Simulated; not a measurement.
# What a change does: single-point calculation on GeSi3

System: GeSi3 (4 atoms in the cell).
Method of run A: DFT, PBE, plane waves, PAW, no spin polarisation.

The structure was made by a generator, so it may or may not be a known phase. Text and figures count atoms from 1; the logs count them from 0 in places.

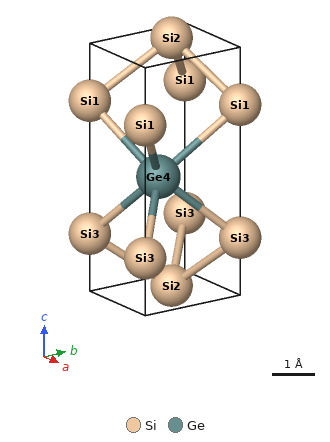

**Figure 1.** The structure as given in the input (ball-and-stick view of the cell of the calculation, seen slightly off an axis; atoms are numbered from 1 in the order of the input).

## Input file, run A
```yaml
crystal:
  lattice:
    - [3.6411686564, 0.0, 0.0]
    - [-1.8205843282, 3.153344556, 0.0]
    - [0.0, 0.0, 6.0260646721]
  atoms:
    - { symbol: Si, position: [0.0, 0.0, 0.7681805645] }
    - { symbol: Si, position: [0.3333333333, 0.6666666667, 0.0] }
    - { symbol: Si, position: [0.0, 0.0, 0.2318194355] }
    - { symbol: Ge, position: [0.6666666667, 0.3333333333, 0.5] }
basis:
  ecutwfc: 420
kpoints:
  mp_grid: { grid: [12, 12, 8] }
hamiltonian:
  xc: pbe
scf:
  occupations: { method: gaussian, width: 0.1 }
  mixing: { preconditioner: local_kerker }
output:
  forces: true
  eigenvalues: true
  stress: true
```

Launched with:
```bash
dft run input.yaml --threads 1 --pin off --max-ram 2048MiB --backend cpu --events-out ev --progress --plain --runs-dir out
```

Hardware: 1 thread of Arm Neoverse V1, 24 GiB of memory available, shared host.

## Output, shortened to warnings, some set-up lines, iterations and results (run A)
```
Basis set: ecut = 420 eV, 1317 PW (Γ), exchange–correlation on 50×50×90 points (8 copies of the dense FFT grid, shifted against one another)
Symmetry: 12 space group operations
k-points: 95 of 1152 (time reversal used)
Initial density: superposition of atomic densities (neutral atoms: chi_scale 0, normalization atom), corrected by the library's trained network
[...]
SCF iter   1: F=—  HF=-6201.011569 eV  |F-HF|=—  |Δ(HF+E_count)|=         —  Δρ=2.49e-3  dr2=7.52e-3  ethr=1.77e-3  ⟨swp⟩=5.6  Hψ=8720  notcnv=0
SCF iter   2: F=—  HF=-6201.010439 eV  |F-HF|=—  |Δ(HF+E_count)|=   1.13e-3  Δρ=1.30e-3  dr2=1.43e-3  ethr=2.89e-5  ⟨swp⟩=2.1  Hψ=3565  notcnv=0
SCF iter   3: F=—  HF=-6201.010435 eV  |F-HF|=—  |Δ(HF+E_count)|=   3.69e-6  Δρ=4.14e-4  dr2=7.49e-5  ethr=5.51e-6  ⟨swp⟩=2.0  Hψ=2813  notcnv=0
SCF iter   4: F=—  HF=-6201.010373 eV  |F-HF|=—  |Δ(HF+E_count)|=   6.25e-5  Δρ=1.66e-4  dr2=2.07e-5  ethr=2.88e-7  ⟨swp⟩=2.5  Hψ=2698  notcnv=0
SCF iter   5: F=—  HF=-6201.010378 eV  |F-HF|=—  |Δ(HF+E_count)|=   5.35e-6  Δρ=3.97e-5  dr2=1.31e-6  ethr=7.94e-8  ⟨swp⟩=2.1  Hψ=2776  notcnv=0
SCF iter   6: F=-6201.010378 eV  HF=-6201.010378 eV  |F-HF|=1.42e-8  |Δ(HF+E_count)|=   6.30e-7  Δρ=4.77e-6  dr2=1.96e-8  ethr=3.85e-10  ⟨swp⟩=4.0  Hψ=7599  notcnv=0
SCF 1 converged in 6 iterations: F = -6201.010378 eV  dr2 = 1.96e-8
SCF converged after 6 iterations
Free energy (F): -6201.010378 eV
Harris-Foulkes:  -6201.010378 eV  (|F-HF|=1.42e-8)
Internal energy: -6201.001264 eV  (E = F + TS)
E sigma→0 (E₀):  -6201.005821 eV
Entropy (-TS):   -0.009114 eV (-2.278 meV/atom)
Fermi energy:    9.137276 eV
--- Per-component energies (eV) ---
  E_band       = -92.690643
  E_kinetic    = 231.455589
  E_local      = -2768.472680  (includes V_loc(G=0)·N_el)
  E_nonlocal   = 493.298780
  E_hartree    = 1236.152926
  E_xc         = -242.004804
  E_vxc        = -205.947913  (∫ρ·V_xc dr)
  E_paw        = -3554.839083  (= ΣΔE_a)
  E_vpaw       = -315.335880  (= ΣTr[D̂ρ^β])
  E_aug_tail   = 0.000358  (compensation charges beyond the density's cutoff)
  E_ewald      = -1596.592350
  E_smearing   = -0.009114  (= −TS)
  E_closure    = -0.000000  (closes the sum)
  Σ components = -6201.010378   (vs F -6201.010378, Δ=0.00e0)
--- Forces (eV/Å), atoms counted from 1 ---
  atom   1  Si     0.00000000    -0.00000000    -0.00177339
  atom   2  Si     0.00000000     0.00000000     0.00000000
  atom   3  Si     0.00000000    -0.00000000     0.00177339
  atom   4  Ge     0.00000000     0.00000000     0.00000000
  max |Σ_I F_I| component: 3.70e-17 eV/Å
--- Stress (GPa, compression-positive) ---
        0.014137      -0.000000       0.000000
        0.000000       0.014137       0.000000
        0.000000       0.000000       0.022411
  P = ⅓ Tr σ = 0.0169 GPa (0.169 kbar)
```

The input of run B differs as follows (lines with − go, lines with + come):
```diff
-  mixing: { preconditioner: local_kerker }
+  convergence: { dr2_threshold: 1.0e-08 }
```

Predict how the results change.

Both reach the same energy, so the change doesn't alter the result. The SCF takes 8 iterations against 6.

## Output, shortened to warnings, some set-up lines, iterations and results (run B)
```
Warning: output.stress: scf.convergence.dr2_threshold = 1e-8 eV is looser than the 4e-10 eV advised for a printed stress (1e-10 eV for each atom of the cell: 4). What an SCF threshold leaves in a stress goes as its square root, and in the free energy as the threshold itself, and one threshold admits the most on a small cell: of the crystals measured, under no hybrid functional and no lock of the …
Basis set: ecut = 420 eV, 1317 PW (Γ), exchange–correlation on 50×50×90 points (8 copies of the dense FFT grid, shifted against one another)
Symmetry: 12 space group operations
k-points: 95 of 1152 (time reversal used)
Initial density: superposition of atomic densities (neutral atoms: chi_scale 0, normalization atom), corrected by the library's trained network
[...]
SCF iter   1: F=—  HF=-6201.011569 eV  |F-HF|=—  |Δ(HF+E_count)|=         —  Δρ=2.49e-3  dr2=7.52e-3  ethr=1.77e-3  ⟨swp⟩=5.6  Hψ=8720  notcnv=0
SCF iter   2: F=—  HF=-6201.010627 eV  |F-HF|=—  |Δ(HF+E_count)|=   9.43e-4  Δρ=1.40e-3  dr2=2.30e-3  ethr=2.89e-5  ⟨swp⟩=2.0  Hψ=3481  notcnv=0
SCF iter   3: F=—  HF=-6201.010593 eV  |F-HF|=—  |Δ(HF+E_count)|=   3.35e-5  Δρ=5.59e-4  dr2=3.06e-4  ethr=8.84e-6  ⟨swp⟩=2.0  Hψ=2810  notcnv=0
SCF iter   4: F=—  HF=-6201.010389 eV  |F-HF|=—  |Δ(HF+E_count)|=   2.04e-4  Δρ=2.10e-4  dr2=8.37e-5  ethr=1.18e-6  ⟨swp⟩=2.3  Hψ=2308  notcnv=0
SCF iter   5: F=—  HF=-6201.010380 eV  |F-HF|=—  |Δ(HF+E_count)|=   8.65e-6  Δρ=1.01e-4  dr2=6.24e-6  ethr=3.22e-7  ⟨swp⟩=2.0  Hψ=2810  notcnv=0
SCF iter   6: F=—  HF=-6201.010377 eV  |F-HF|=—  |Δ(HF+E_count)|=   2.98e-6  Δρ=2.38e-5  dr2=4.93e-7  ethr=2.40e-8  ⟨swp⟩=2.3  Hψ=2715  notcnv=0
SCF iter   7: F=—  HF=-6201.010378 eV  |F-HF|=—  |Δ(HF+E_count)|=   1.55e-7  Δρ=4.19e-6  dr2=1.18e-8  ethr=1.90e-9  ⟨swp⟩=2.1  Hψ=2357  notcnv=0
SCF iter   8: F=-6201.010378 eV  HF=-6201.010378 eV  |F-HF|=1.27e-10  |Δ(HF+E_count)|=  4.19e-10  Δρ=5.25e-7  dr2=1.70e-10  ethr=3.85e-11  ⟨swp⟩=4.9  Hψ=6322  notcnv=0
SCF 1 converged in 8 iterations: F = -6201.010378 eV  dr2 = 1.70e-10
SCF converged after 8 iterations
Free energy (F): -6201.010378 eV
Harris-Foulkes:  -6201.010378 eV  (|F-HF|=1.27e-10)
Internal energy: -6201.001264 eV  (E = F + TS)
E sigma→0 (E₀):  -6201.005821 eV
Entropy (-TS):   -0.009114 eV (-2.278 meV/atom)
Fermi energy:    9.137252 eV
--- Per-component energies (eV) ---
  E_band       = -92.693857
  E_kinetic    = 231.455383
  E_local      = -2768.476038  (includes V_loc(G=0)·N_el)
  E_nonlocal   = 493.298848
  E_hartree    = 1236.155883
  E_xc         = -242.004766
  E_vxc        = -205.947849  (∫ρ·V_xc dr)
  E_paw        = -3554.838581  (= ΣΔE_a)
  E_vpaw       = -315.336710  (= ΣTr[D̂ρ^β])
  E_aug_tail   = 0.000358  (compensation charges beyond the density's cutoff)
  E_ewald      = -1596.592350
  E_smearing   = -0.009114  (= −TS)
  E_closure    = -0.000000  (closes the sum)
  Σ components = -6201.010378   (vs F -6201.010378, Δ=0.00e0)
--- Forces (eV/Å), atoms counted from 1 ---
  atom   1  Si    -0.00000000     0.00000000    -0.00179006
  atom   2  Si     0.00000000     0.00000000     0.00000000
  atom   3  Si    -0.00000000     0.00000000     0.00179006
  atom   4  Ge     0.00000000     0.00000000     0.00000000
  max |Σ_I F_I| component: 3.70e-17 eV/Å
--- Stress (GPa, compression-positive) ---
        0.014253      -0.000000       0.000000
       -0.000000       0.014253       0.000000
        0.000000       0.000000       0.022270
  P = ⅓ Tr σ = 0.0169 GPa (0.169 kbar)
```

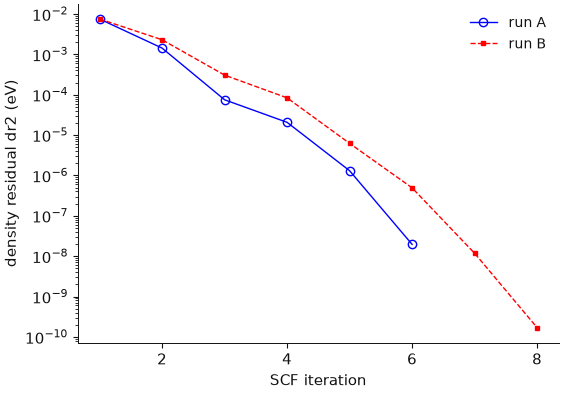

**Figure 2.** Convergence of the two runs: density residual dr2 against the SCF iteration. Run A takes 6 iterations in all, and run B takes 8.

## The two runs side by side

| quantity | run A | run B |
| --- | --- | --- |
| outcome | converged | converged |
| free energy per atom (eV) | −1550.2526 | −1550.2526 |
| energy per atom, smearing taken to zero (eV) | −1550.2515 | −1550.2515 |
| gap on the mesh (eV) | 0.00 | 0.00 |
| pressure (GPa) | 0.02 | 0.02 |
| largest force (eV/Å) | 0.002 | 0.002 |
| SCF iterations | 6 | 8 |
| irreducible k-points | 95 | 95 |
| plane waves at Γ | 1317 | 1317 |
| wall time (shared host) | 12 s | 13 s |

For run B: Warnings: the SCF threshold is looser than advised for the printed stress.
